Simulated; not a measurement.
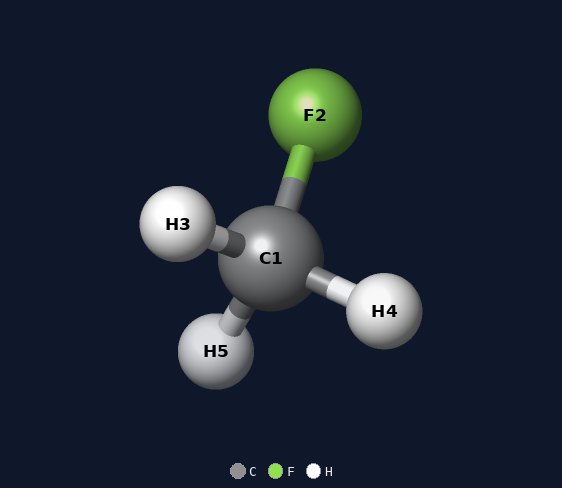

The geometry was computed by an optimisation with PBE0-D4/def2-TZVP. No frequency run is at hand to confirm it as a minimum.

Q: How are the neighbours of atom 1 arranged?

A: C1 has 4 neighbours (F2 at 1.38, H3 at 1.09, H4 at 1.09, H5 at 1.09 Å); the arrangement is tetrahedral.

Run time: the PBE0-D4/def2-TZVP relaxation behind this (5 atoms in its input) needed 1.5 s (wall time) on 4 threads (processor not recorded). The program was a development build.
